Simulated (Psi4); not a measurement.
# Run report: AlH2ClO, excited-state calculation

AlH2ClO, computed with TDDFT (CAM-B3LYP)/cc-pVTZ, RKS (Psi4 1.11).

The geometry comes from this level: PBE0-D4/def2-TZVP.

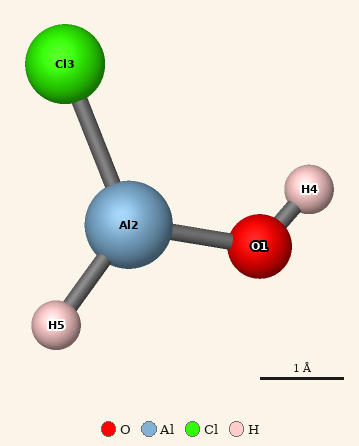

**Figure 1.** The structure (ball-and-stick view, seen at a tilt; atoms are numbered from 1 in the order of the input). Sticks mark near contacts.

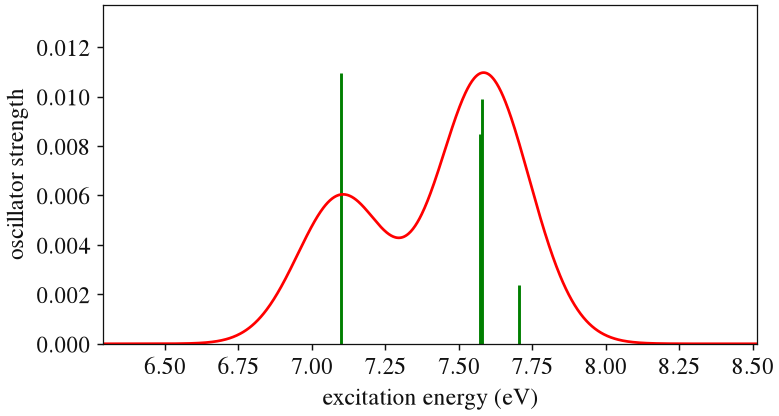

**Figure 2.** Computed excitations as sticks (degenerate states added up, dark ones marked on the axis), with a Gaussian envelope of 0.35 eV full width at half maximum, scaled to the tallest. Of the 4 states the lowest lies at 7.10 eV (f = 0.011); the strongest line is at 7.10 eV, or 175 nm (f = 0.011).

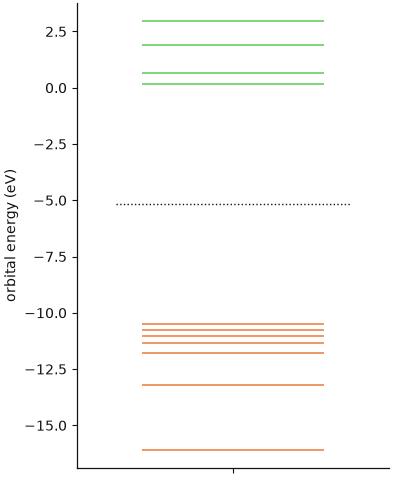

**Figure 3.** Orbital energies near the frontier; the dotted line parts filled from empty levels, and levels within 0.02 eV of each other stand side by side. Highest filled −10.49 eV, lowest empty 0.16 eV, 10.65 eV apart.

These pictures come from the run below.

Input (alclh2o.py)
```python
import psi4

psi4.set_memory(1600000000)
psi4.set_num_threads(1)
psi4.set_output_file('run.log', False)

geom = psi4.geometry("""
0 1
O     -2.09778497     0.70089942    -0.97207512
Al     0.81447196     0.34941036     0.25983734
Cl     2.10685566    -3.26053346     1.25251048
H     -3.24938407    -0.65970339    -1.26517164
H      2.51994979     2.73065425     0.64666428
units bohr
symmetry c1
""")

psi4.set_options({
    'basis': 'cc-pVTZ',
    'puream': True,
    'scf_type': 'df',
    'dft_radial_points': 99,
    'dft_spherical_points': 590,
    'df_basis_scf': 'cc-pvtz-jkfit',
    'save_jk': True,
})

from psi4.driver.procrouting.response.scf_response import tdscf_excitations
E, wfn = psi4.energy('cam-b3lyp', return_wfn=True)
states = tdscf_excitations(wfn, states=4, tda=False)
for k, s in enumerate(states, 1):
    print(f"root {k}: {s['EXCITATION ENERGY'] * 27.211386:.4f} eV  f = {s['OSCILLATOR STRENGTH (LEN)']:.4f}  {s['SYMMETRY']}")
print('E =', round(E, 9))
```

Launched with:
```bash
python alclh2o.py
```

The program's output
```
:20:36:29,50 INFO     [psi4.driver.task_planner:259] PLANNING Atomic:  keywords={'DFT_RADIAL_POINTS': 99, 'DFT_SPHERICAL_POINTS': 590, 'DF_BASIS_SCF': 'CC-PVTZ-JKFIT', 'PUREAM': 1, 'SAVE_JK': 1, 'SCF_TYPE': 'DF', 'function_kwargs': {}}
:20:36:29,52 INFO     [psi4.driver.driver:531] Compute energy(): method=cam-b3lyp, basis=cc-pvtz, molecule=default, nre=129.30159071063085

    h
    h
    h

    -----------------------------------------------------------------------

    Memory:     1.5 GiB
    Threads:    1
                ecpint, einsums, f̶o̶r̶t̶e̶, gauxc, gcp, g̶d̶m̶a̶, geometric, g̶p̶u̶_̶d̶f̶c̶c̶,
                i̶n̶t̶e̶g̶r̶a̶t̶o̶r̶x̶x̶, i̶p̶i̶, libefp, m̶d̶i̶, m̶p̶2̶d̶, m̶r̶c̶c̶, ooo,
                o̶p̶e̶n̶f̶e̶r̶m̶i̶o̶n̶p̶s̶i̶4̶, pcmsolver, p̶s̶i̶4̶f̶o̶c̶k̶c̶i̶, p̶s̶i̶x̶a̶s̶,
                p̶y̶e̶i̶n̶s̶u̶m̶s̶, r̶e̶s̶p̶, s̶i̶m̶i̶n̶t̶, s̶n̶s̶m̶p̶2̶,
                v̶2̶r̶d̶m̶_̶c̶a̶s̶s̶c̶f̶

   => Loading Basis Set <=

    Name: CC-PVTZ
    Role: ORBITAL
    Keyword: BASIS

         ---------------------------------------------------------
                                   SCF
                              RKS Reference
                        1 Threads,   1525 MiB Core
         ---------------------------------------------------------

  ==> Geometry <==

    Molecular point group: c1
    Full point group: C1

    Geometry (in Bohr), charge = 0, multiplicity = 1:

       Center              X                  Y                   Z               Mass
    ------------   -----------------  -----------------  -----------------  -----------------
         O           -2.865171971161     1.842600411644    -1.405262286438    15.994914619570
         AL           0.047084958839     1.491111351644    -0.173349826438    26.981538530000
         CL           1.339468658839    -2.118832468356     0.819323313562    34.968852682000
         H           -4.016771071161     0.481997601644    -1.698358806438     1.007825032230
         H            1.752562788839     3.872355241644     0.213477113562     1.007825032230

  Running in c1 symmetry.

  Rotational constants: A =      0.82803  B =      0.12381  C =      0.10771 [cm^-1]
  Rotational constants: A =  24823.75270  B =   3711.79348  C =   3228.97774 [MHz]
  Nuclear repulsion =  129.301590710630848

  Charge       = 0
  Multiplicity = 1
  Electrons    = 40
  Nalpha       = 20
  Nbeta        = 20

  ==> Algorithm <==

  SCF Algorithm Type is DF.
  DIIS enabled.
  MOM disabled.
  Fractional occupation disabled.
  Guess Type is SAD.
  Energy threshold   = 1.00e-06
  Density threshold  = 1.00e-06
  Integral threshold = 1.00e-12

  ==> Primary Basis <==

  Basis Set: CC-PVTZ
    Blend: CC-PVTZ
    Number of shells: 46
    Number of basis functions: 126
    Number of Cartesian functions: 143
    Spherical Harmonics?: true
    Max angular momentum: 3

  ==> DFT Potential <==

   => LibXC <=

    Version 7.1.2

   => Composite Functional: CAM-B3LYP <=

    CAM-B3LYP Hyb-GGA Exchange-Correlation Functional

    Deriv               =              1
    GGA                 =           TRUE
    Meta                =          FALSE

    Exchange Hybrid     =           TRUE
    MP2 Hybrid          =          FALSE

   => Exchange Functionals <=

    0.3500         Becke 88 [omega = 0.3300]
    0.4600   Short-range recipe for B88 functional - erf [omega = 0.3300]

   => Exact (HF) Exchange <=

    0.4600            HF,LR [omega = 0.3300]
    0.1900               HF

   => Correlation Functionals <=

    0.1900   Vosko, Wilk & Nusair (VWN5)
    0.8100   Lee, Yang & Parr

   => LibXC Density Thresholds  <==

    XC_HYB_GGA_XC_CAM_B3LYP:  1.00E-14

   => Molecular Quadrature <=

    Radial Scheme          =       TREUTLER
    Pruning Scheme         =           NONE
    Nuclear Scheme         =       TREUTLER

    Blocking Scheme        =         OCTREE
    BS radius alpha        =              1
    Pruning alpha          =              1
    Radial Points          =             99
    Spherical Points       =            590
    Total Points           =         279221
    Total Blocks           =           2097
    Max Points             =            256
    Max Functions          =            126
    Weights Tolerance      =       1.00E-15

   => Loading Basis Set <=

    Name: CC-PVTZ-JKFIT
    Role: JKFIT
    Keyword: DF_BASIS_SCF

  ==> Integral Setup <==

  DFHelper Memory: AOs need 0.139 GiB; user supplied 0.313 GiB.
  SCF_SUBTYPE=INCORE selected. In-core MEM_DF algorithm will be used.
  Using in-core AOs.

  ==> MemDFJK: Density-Fitted J/K Matrices <==

    J tasked:                   Yes
    K tasked:                   Yes
    wK tasked:                  Yes
    Omega:                3.300E-01
    Memory [MiB]:               320
    Algorithm:                 Core
    Schwarz Cutoff:           1E-12
    Mask sparsity (%):       0.1890
    Fitting Condition:        1E-10

   => Auxiliary Basis Set <=

  Basis Set: CC-PVTZ-JKFIT
    Blend: CC-PVTZ-JKFIT
    Number of shells: 119
    Number of basis functions: 381
    Number of Cartesian functions: 456
    Spherical Harmonics?: true
    Max angular momentum: 4

  Cached 100.0% of DFT collocation blocks in 0.805 [GiB].

  Minimum eigenvalue in the overlap matrix is 1.7268102323E-03.
  Reciprocal condition number of the overlap matrix is 3.3905447903E-04.
    Using symmetric orthogonalization.

  ==> Pre-Iterations <==

  SCF Guess: Superposition of Atomic Densities via on-the-fly atomic UHF (no occupation information).

   -------------------------
    Irrep   Nso     Nmo
   -------------------------
     A        126     126
   -------------------------
    Total     126     126
   -------------------------

  ==> Iterations <==

                           Total Energy        Delta E     RMS |[F,P]|

   @DF-RKS iter SAD:  -778.52979460761389   -7.78530e+02   0.00000e+00
   @DF-RKS iter   1:  -779.02462602846549   -4.94831e-01   6.22724e-03 ADIIS/DIIS
   @DF-RKS iter   2:  -778.78540558189036    2.39220e-01   8.81837e-03 ADIIS/DIIS
   @DF-RKS iter   3:  -779.23329050813459   -4.47885e-01   7.33539e-04 ADIIS/DIIS
   @DF-RKS iter   4:  -779.23646876187752   -3.17825e-03   1.84457e-04 ADIIS/DIIS
   @DF-RKS iter   5:  -779.23666972775698   -2.00966e-04   3.76645e-05 DIIS
   @DF-RKS iter   6:  -779.23667870268093   -8.97492e-06   1.12551e-05 DIIS
   @DF-RKS iter   7:  -779.23667968647067   -9.83790e-07   1.59986e-06 DIIS
   @DF-RKS iter   8:  -779.23667971642612   -2.99555e-08   4.55842e-07 DIIS
  Energy and wave function converged.

  ==> Post-Iterations <==

   Electrons on quadrature grid:
      Ntotal   =   40.0000008187 ; deviation = 8.187e-07

    Orbital Energies [Eh]
    ---------------------

    Doubly Occupied:

       1A   -101.615673     2A    -56.153259     3A    -19.199338
       4A     -9.523825     5A     -7.283837     6A     -7.281167
       7A     -7.280477     8A     -4.239443     9A     -2.796382
      10A     -2.791481    11A     -2.788513    12A     -1.069091
      13A     -0.893707    14A     -0.591415    15A     -0.485914
      16A     -0.433085    17A     -0.417046    18A     -0.405317
      19A     -0.395483    20A     -0.385558

    Virtual:

      21A      0.005949    22A      0.024214    23A      0.070386
      24A      0.108628    25A      0.135336    26A      0.167242
      27A      0.197291    28A      0.205945    29A      0.222398
      30A      0.235171    31A      0.254629    32A      0.263640
      33A      0.295115    34A      0.383598    35A      0.417045
      36A      0.438127    37A      0.466174    38A      0.481683
      39A      0.515537    40A      0.522184    41A      0.581076
      42A      0.597261    43A      0.601816    44A      0.646854
      45A      0.647799    46A      0.728756    47A      0.745864
      48A      0.746131    49A      0.762968    50A      0.796676
      51A      0.809639    52A      0.835152    53A      0.848765
      54A      0.884313    55A      0.950361    56A      0.963190
      57A      0.963603    58A      1.053488    59A      1.056857
      60A      1.063742    61A      1.108614    62A      1.180508
      63A      1.220058    64A      1.349206    65A      1.368558
      66A      1.458106    67A      1.527865    68A      1.834551
      69A      1.955401    70A      1.958724    71A      2.004680
      72A      2.009788    73A      2.014237    74A      2.036928
      75A      2.078041    76A      2.091748    77A      2.119415
      78A      2.141883    79A      2.166661    80A      2.173895
      81A      2.188812    82A      2.245499    83A      2.296853
      84A      2.322889    85A      2.356051    86A      2.370989
      87A      2.459030    88A      2.499502    89A      2.539441
      90A      2.586022    91A      2.891091    92A      2.947926
      93A      3.240928    94A      3.299178    95A      3.330822
      96A      3.377657    97A      3.459309    98A      3.506251
      99A      3.579265   100A      3.639594   101A      3.749200
     102A      3.817554   103A      3.876572   104A      3.934971
     105A      3.994291   106A      4.060520   107A      4.138874
     108A      4.219680   109A      4.384383   110A      4.588423
     111A      4.636433   112A      4.983908   113A      5.009583
     114A      5.226528   115A      5.242738   116A      5.497183
     117A      5.518800   118A      6.479398   119A      6.546754
     120A      6.602517   121A      6.635261   122A      6.720905
     123A      6.747086   124A      7.099054   125A      7.317283
     126A     11.243450

    Final Occupation by Irrep:
              A
    DOCC [    20 ]
    NA   [    20 ]
    NB   [    20 ]

  @DF-RKS Final Energy:  -779.23667971642612

   => Energetics <=

    Nuclear Repulsion Energy =            129.3015907106308475
    One-Electron Energy =               -1335.5112767746145437
    Two-Electron Energy =                 469.6865155262963754
    DFT Exchange-Correlation Energy =     -42.7135091787386827
    Empirical Dispersion Energy =           0.0000000000000000
    VV10 Nonlocal Energy =                  0.0000000000000000
    Total Energy =                       -779.2366797164261243

Computation Completed

Properties will be evaluated at   0.000000,   0.000000,   0.000000 [a0]

Properties computed using the SCF density matrix

 Multipole Moments:

 ------------------------------------------------------------------------------------
     Multipole            Electronic (a.u.)      Nuclear  (a.u.)        Total (a.u.)
 ------------------------------------------------------------------------------------

 L = 1.  Multiply by 2.5417464519 to convert [e a0] to [Debye]
 Dipole X            :          1.5038303           -1.8025124           -0.2986821
 Dipole Y            :         -2.4761422            2.4594517           -0.0166905
 Dipole Z            :          0.9327925           -1.0520314           -0.1192389
 Magnitude           :                                                    0.3220365

 ------------------------------------------------------------------------------------

	total time  =         10 seconds =       0.17 minutes

******************************************************************************************
**********                               WARNING                                **********
**********       The names of excited state variables changed between 1.5       **********
**********     and 1.6. For a quick solution, remove the symmetry specifier     **********
**********   from the variable name. For full details, see 'Notes on Psivars'   **********
**********                        in the documentation.                         **********
******************************************************************************************

         ---------------------------------------------------------
                         TDSCF excitation energies
         ---------------------------------------------------------

  ==> Options <==

     Residual threshold  : 1.0000e-04
     Initial guess       : denominators
     Reference           : RHF
     Solver type         : RPA (Hamiltonian)

  ==> Requested Excitations <==

      4 singlet states with A symmetry

  ==> Seeking the lowest 4 singlet states with A symmetry

                        Generalized Hamiltonian Solver

  ==> Options <==

    Max number of iterations        = 60
    Eigenvector tolerance           = 1.0000e-04
    Max number of expansion vectors = 800

  => Iterations <=
                              Max[D[value]]     Max[|R|]   # vectors
  HamiltonianSolver iter   1:   2.86560e-01  1.22060e-01     16
  HamiltonianSolver iter   2:   5.53452e-03  3.49702e-02     24
  HamiltonianSolver iter   3:   3.03055e-04  1.18497e-02     32
  HamiltonianSolver iter   4:   2.33775e-05  3.42362e-03     40
  HamiltonianSolver iter   5:   2.47053e-06  1.28472e-03     48
  HamiltonianSolver iter   6:   3.33877e-07  4.44650e-04     56
  HamiltonianSolver iter   7:   5.08272e-08  1.30892e-04     60
  HamiltonianSolver iter   8:   6.49280e-09  4.34069e-05     62      Converged

******************************************************************************************
**********                               WARNING                                **********
**********  Length-gauge rotatory strengths are **NOT** gauge-origin invariant  **********
******************************************************************************************

                                    Excitation Energy         Total Energy        Oscillator Strength             Rotatory Strength
     #   Sym: GS->ES (Trans)        au              eV              au          au (length)    au (velocity)    au (length)    au (velocity)
    ---- -------------------- --------------- --------------- --------------- --------------- --------------- --------------- ---------------
     1        A->A (1 A)       0.26095         7.10092        -778.97573       0.0110          0.0111         -0.0001         -0.0001
     2        A->A (1 A)       0.27824         7.57137        -778.95844       0.0085          0.0094          0.0049          0.0056
     3        A->A (1 A)       0.27847         7.57758        -778.95821       0.0099          0.0087         -0.0052         -0.0058
     4        A->A (1 A)       0.28310         7.70367        -778.95357       0.0024          0.0043          0.0005          0.0006

Contributing excitations and de-excitations
Only contributions with abs(coeff) > 1.00e-01 will be printed:

Excited State    1 (1 A):   0.26095 au   174.60 nm f = 0.0110
  Sums of squares: Xssq =  1.000594e+00; Yssq =  5.942507e-04; Xssq - Yssq =  1.000000e+00
     20a  ->  21a    -0.986247 (97.268%)
     20a  ->  28a     0.100246 ( 1.005%)

Excited State    2 (1 A):   0.27824 au   163.75 nm f = 0.0085
  Sums of squares: Xssq =  1.000755e+00; Yssq =  7.545295e-04; Xssq - Yssq =  1.000000e+00
     17a  ->  21a    -0.138444 ( 1.917%)
     18a  ->  22a     0.325558 (10.599%)
     19a  ->  21a    -0.708035 (50.131%)
     20a  ->  22a    -0.584035 (34.110%)

Excited State    3 (1 A):   0.27847 au   163.62 nm f = 0.0099
  Sums of squares: Xssq =  1.000879e+00; Yssq =  8.787690e-04; Xssq - Yssq =  1.000000e+00
     17a  ->  22a     0.173509 ( 3.011%)
     18a  ->  21a    -0.969614 (94.015%)

Excited State    4 (1 A):   0.28310 au   160.94 nm f = 0.0024
  Sums of squares: Xssq =  1.000430e+00; Yssq =  4.302060e-04; Xssq - Yssq =  1.000000e+00
     17a  ->  22a    -0.298613 ( 8.917%)
     17a  ->  23a    -0.156842 ( 2.460%)
     18a  ->  21a    -0.145290 ( 2.111%)
     19a  ->  22a    -0.922939 (85.182%)

******************************************************************************************
**********                               WARNING                                **********
**********       The names of excited state variables changed between 1.5       **********
**********     and 1.6. For a quick solution, remove the symmetry specifier     **********
**********   from the variable name. For full details, see 'Notes on Psivars'   **********
**********                        in the documentation.                         **********
******************************************************************************************
```

Summary

```csv
quantity,value
outcome,converged
total energy,−779.236680 hartree
basis functions,126
HOMO,−10.49 eV
LUMO,0.16 eV
dipole moment,0.82 D
lowest excitation,7.10 eV
hardware,"1 thread of AMD EPYC (Zen 4), 16 GiB of memory available, shared host"
wall time,72 s
peak memory,1.3 GiB
```
